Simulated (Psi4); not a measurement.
# Property calculation, with input and output: S3 (charge −1)

- system: S3, charge −1, multiplicity 2
- method: HF/6-31G, UHF (Psi4 1.11)

The geometry comes from this level: GFN2-xTB.

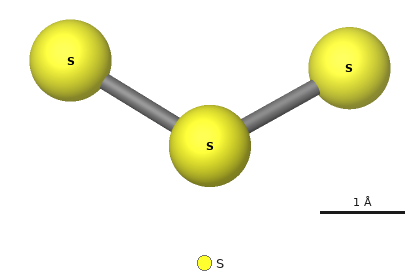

**Figure 1.** The structure as given in the input (ball-and-stick view, seen at a tilt). Bond lengths as drawn: S–S 1.98 Å.

## Summary

```json
{"quantity": "outcome", "value": "converged"}
{"quantity": "total energy", "value": "−1192.461321 hartree"}
{"quantity": "basis functions", "value": "39"}
{"quantity": "⟨S²⟩", "value": "0.760"}
{"quantity": "hardware", "value": "1 thread of INTEL XEON PLATINUM @ 2.30GHz (Emerald Rapids), 24 GiB of memory available, shared host"}
{"quantity": "wall time", "value": "1.3 s"}
{"quantity": "peak memory", "value": "0.19 GiB"}
```

## Input (input.in)
```
memory 1600 mb

molecule geom {
  -1 2
  S     -1.117260     0.295410     1.265730
  S      0.397110     0.584890     0.015760
  S      0.720140    -0.880310    -1.281490
  symmetry c1
}

set globals {
  reference uhf
  puream true
  scf_type pk
  maxiter 150
}

result, w = energy('hf/6-31G', return_wfn=True)
oeprop(w, 'DIPOLE', 'QUADRUPOLE', 'MULLIKEN_CHARGES', 'LOWDIN_CHARGES', title='HF')
print_variables()
```

Launched with:
```bash
psi4 -i input.in -o input.out -n 1
```

## What the program printed
```
Psi4 1.11 release

   => Loading Basis Set <=

    Name: 6-31G
    Role: ORBITAL
    Keyword: BASIS

         ---------------------------------------------------------
                                   SCF
                              UHF Reference
                        1 Threads,   1525 MiB Core
         ---------------------------------------------------------

  ==> Geometry <==

    Molecular point group: c1
    Full point group: Cs

    Geometry (in Angstrom), charge = -1, multiplicity = 2:

       Center              X                  Y                   Z               Mass
    ------------   -----------------  -----------------  -----------------  -----------------
         S           -1.682120725977     0.328745787592     0.000000000000    31.972071174400
         S            0.276389950707     0.650888764412    -0.000000000000    31.972071174400
         S            1.405730775271    -0.979634552004    -0.000000000000    31.972071174400

  Running in c1 symmetry.

  Rotational constants: A =      0.70295  B =      0.09376  C =      0.08273 [cm^-1]
  Rotational constants: A =  21073.86211  B =   2810.94154  C =   2480.12901 [MHz]
  Nuclear repulsion =  176.947933625269968

  Charge       = -1
  Multiplicity = 2
  Electrons    = 49
  Nalpha       = 25
  Nbeta        = 24

  ==> Algorithm <==

  SCF Algorithm Type is PK.
  DIIS enabled.
  MOM disabled.
  Fractional occupation disabled.
  Guess Type is SAD.
  Energy threshold   = 1.00e-06
  Density threshold  = 1.00e-06
  Integral threshold = 1.00e-12

  ==> Primary Basis <==

  Basis Set: 6-31G
    Blend: 6-31G
    Number of shells: 21
    Number of basis functions: 39
    Number of Cartesian functions: 39
    Spherical Harmonics?: true
    Max angular momentum: 1

  ==> Integral Setup <==

  Using in-core PK algorithm.
   Calculation information:
      Number of atoms:                   3
      Number of AO shells:              21
      Number of primitives:             78
      Number of atomic orbitals:        39
      Number of basis functions:        39

      Integral cutoff                 1.00e-12
      Number of threads:                 1

  Performing in-core PK
  Using 609180 doubles for integral storage.
  We computed 22829 shell quartets total.
  Whereas there are 26796 unique shell quartets.

  ==> DiskJK: Disk-Based J/K Matrices <==

    J tasked:                  Yes
    K tasked:                  Yes
    wK tasked:                  No
    Memory [MiB]:             1144
    Schwarz Cutoff:          1E-12

  Minimum eigenvalue in the overlap matrix is 1.8826693767E-02.
  Reciprocal condition number of the overlap matrix is 5.3082691862E-03.
    Using symmetric orthogonalization.

  ==> Pre-Iterations <==

  SCF Guess: Superposition of Atomic Densities via on-the-fly atomic UHF (no occupation information).

   -------------------------
    Irrep   Nso     Nmo
   -------------------------
     A         39      39
   -------------------------
    Total      39      39
   -------------------------

  ==> Iterations <==

                        Total Energy        Delta E     RMS |[F,P]|

   @UHF iter SAD: -1192.10798699815382   -1.19211e+03   0.00000e+00
   @UHF iter   1: -1192.40108843373173   -2.93101e-01   6.62905e-03 DIIS/ADIIS
   @UHF iter   2: -1192.44856374682331   -4.74753e-02   3.19259e-03 DIIS/ADIIS
   @UHF iter   3: -1192.46001843569570   -1.14547e-02   5.75813e-04 DIIS/ADIIS
   @UHF iter   4: -1192.46091174477601   -8.93309e-04   2.17924e-04 DIIS/ADIIS
   @UHF iter   5: -1192.46114977576121   -2.38031e-04   1.26897e-04 DIIS/ADIIS
   @UHF iter   6: -1192.46127162833727   -1.21853e-04   6.57975e-05 DIIS
   @UHF iter   7: -1192.46131411427382   -4.24859e-05   2.88344e-05 DIIS
   @UHF iter   8: -1192.46132084135752   -6.72708e-06   9.28970e-06 DIIS
   @UHF iter   9: -1192.46132119510776   -3.53750e-07   5.74996e-06 DIIS
   @UHF iter  10: -1192.46132137824566   -1.83138e-07   2.79966e-06 DIIS
   @UHF iter  11: -1192.46132145048887   -7.22432e-08   1.10685e-06 DIIS
   @UHF iter  12: -1192.46132146213245   -1.16436e-08   4.99797e-07 DIIS
  Energy and wave function converged.

  ==> Post-Iterations <==

   @Spin Contamination Metric:   9.903541827E-03
   @S^2 Expected:                7.500000000E-01
   @S^2 Observed:                7.599035418E-01
   @S   Expected:                5.000000000E-01
   @S   Observed:                5.000000000E-01

    Orbital Energies [Eh]
    ---------------------

    Alpha Occupied:

       1A    -91.829010     2A    -91.740371     3A    -91.739967
       4A     -8.855450     5A     -8.760546     6A     -8.760086
       7A     -6.541120     8A     -6.535832     9A     -6.531266
      10A     -6.442957    11A     -6.442439    12A     -6.441955
      13A     -6.441504    14A     -6.436503    15A     -6.436062
      16A     -0.949834    17A     -0.759707    18A     -0.591879
      19A     -0.360112    20A     -0.328930    21A     -0.327369
      22A     -0.207458    23A     -0.168012    24A     -0.163379
      25A     -0.137828

    Alpha Virtual:

      26A      0.276587    27A      0.337980    28A      0.601682
      29A      0.671615    30A      0.688694    31A      0.688700
      32A      0.701874    33A      0.718626    34A      0.737951
      35A      0.741635    36A      0.745260    37A      0.794628
      38A      0.846876    39A      0.884852

    Beta Occupied:

       1A    -91.822481     2A    -91.737476     3A    -91.737111
       4A     -8.848378     5A     -8.757394     6A     -8.756975
       7A     -6.531335     8A     -6.527045     9A     -6.515240
      10A     -6.441679    11A     -6.441261    12A     -6.434600
      13A     -6.434184    14A     -6.429814    15A     -6.429448
      16A     -0.910394    17A     -0.735018    18A     -0.541982
      19A     -0.315006    20A     -0.313339    21A     -0.260178
      22A     -0.159499    23A     -0.151648    24A     -0.118571

    Beta Virtual:

      25A      0.167384    26A      0.291832    27A      0.349569
      28A      0.607007    29A      0.692454    30A      0.694396
      31A      0.704698    32A      0.705659    33A      0.723841
      34A      0.747679    35A      0.767945    36A      0.776014
      37A      0.799716    38A      0.859621    39A      0.889991

    Final Occupation by Irrep:
              A
    DOCC [    24 ]
    SOCC [     1 ]
    NA   [    25 ]
    NB   [    24 ]

  @UHF Final Energy: -1192.46132146213245

   => Energetics <=

    Nuclear Repulsion Energy =            176.9479336252699682
    One-Electron Energy =               -2011.5388746470907790
    Two-Electron Energy =                 642.1296195596883081
    Total Energy =                      -1192.4613214621324460

  UHF NO Occupations:
  HONO-2 :   23  A 1.9986368
  HONO-1 :   24  A 1.9978776
  HONO-0 :   25  A 1.0000000
  LUNO+0 :   26  A 0.0021224
  LUNO+1 :   27  A 0.0013632
  LUNO+2 :   28  A 0.0008088
  LUNO+3 :   29  A 0.0004868

Computation Completed

Properties will be evaluated at   0.000000,   0.000000,   0.000000 [a0]

Properties computed using the SCF density matrix

 Multipole Moments:

 ------------------------------------------------------------------------------------
     Multipole            Electronic (a.u.)      Nuclear  (a.u.)        Total (a.u.)
 ------------------------------------------------------------------------------------

 L = 1.  Multiply by 2.5417464519 to convert [e a0] to [Debye]
 Dipole X            :          0.2347845            0.0000000            0.2347845
 Dipole Y            :          0.5379336            0.0000000            0.5379336
 Dipole Z            :          0.0000000            0.0000000            0.0000000
 Magnitude           :                                                    0.5869381

 ------------------------------------------------------------------------------------

	total time  =          1 seconds =       0.02 minutes

Properties will be evaluated at   0.000000,   0.000000,   0.000000 [a0]

Properties computed using the HF density matrix

 Multipole Moments:

 ------------------------------------------------------------------------------------
     Multipole            Electronic (a.u.)      Nuclear  (a.u.)        Total (a.u.)
 ------------------------------------------------------------------------------------

 L = 1.  Multiply by 2.5417464519 to convert [e a0] to [Debye]
 Dipole X            :          0.2347845            0.0000000            0.2347845
 Dipole Y            :          0.5379336            0.0000000            0.5379336
 Dipole Z            :          0.0000000            0.0000000            0.0000000
 Magnitude           :                                                    0.5869381

 L = 2.  Multiply by 1.3450342976 to convert [e a0^2] to [Debye ang]
 Quadrupole XX       :       -322.3096223          278.9430476          -43.3665747
 Quadrupole XY       :        103.5146924         -100.0008671            3.5138253
 Quadrupole XZ       :          0.0000000           -0.0000000            0.0000000
 Quadrupole YY       :       -121.7697107           85.2149677          -36.5547430
 Quadrupole YZ       :         -0.0000000            0.0000000           -0.0000000
 Quadrupole ZZ       :        -32.9251898            0.0000000          -32.9251898
 Traceless XX        :       -163.3081147          157.5570425           -5.7510722
 Traceless YY        :         37.2317969          -36.1710374            1.0607595
 Traceless ZZ        :        126.0763178         -121.3860051            4.6903127

 ------------------------------------------------------------------------------------
  Mulliken Charges: (a.u.)
   Center  Symbol    Alpha    Beta     Spin     Total
       1     S     8.36197  8.12274  0.23922 -0.48471
       2     S     8.27499  7.75744  0.51755 -0.03243
       3     S     8.36304  8.11982  0.24322 -0.48286

   Total alpha = 25.00000, Total beta = 24.00000, Total charge = -1.00000

  Lowdin Charges: (a.u.)
   Center  Symbol    Alpha    Beta     Spin     Total
       1     S     8.38237  8.14530  0.23707 -0.52767
       2     S     8.23437  7.71237  0.52201  0.05326
       3     S     8.38325  8.14233  0.24092 -0.52558

  Total alpha = 25.00000, Total beta = 24.00000, Total charge = -1.00000

  Variable Map:
  ----------------------------------------------------------------------------
  "CURRENT ENERGY"           =>   -1192.461321462132
  "CURRENT REFERENCE ENERGY" =>   -1192.461321462132
  "DD SOLVATION ENERGY"      =>       0.000000000000
  "HF KINETIC ENERGY"        =>    1193.648195231670
  "HF POTENTIAL ENERGY"      =>   -2386.109516693802
  "HF TOTAL ENERGY"          =>   -1192.461321462132
  "HF VIRIAL RATIO"          =>       1.999005675396
  "NUCLEAR REPULSION ENERGY" =>     176.947933625270
  "ONE-ELECTRON ENERGY"      =>   -2011.538874647091
  "PCM POLARIZATION ENERGY"  =>       0.000000000000
  "PE ENERGY"                =>       0.000000000000
  "SCF ITERATION ENERGY"     =>   -1192.461321462132
  "SCF ITERATIONS"           =>      12.000000000000
  "SCF TOTAL ENERGY"         =>   -1192.461321462132
  "TWO-ELECTRON ENERGY"      =>     642.129619559688

  Array Variable Map:
  ----------------------------------------------------------------------------
  "CURRENT DIPOLE"           =>       0.234784471526 ... 0.000000000000 1 by 3
  "HF DIPOLE"                =>       0.234784471526 ... 0.000000000000 1 by 3
  "HF QUADRUPOLE"            =>     -43.366574653474 ... -32.925189790670 1 by 6
  "SCF DIPOLE"               =>       0.234784471526 ... 0.000000000000 1 by 3
  "SCF TOTAL ENERGIES"       =>   -1192.107986998154 ... -1192.461321462132 1 by 13

    Psi4 run time: 0:00:00.55
```

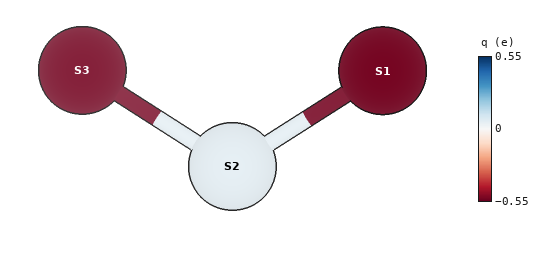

**Figure 2.** Löwdin charges, as the colour of each atom (ball-and-stick view, seen on its broad side; atoms are numbered from 1 in the order of the input). By element: S −0.53 to +0.05 e.
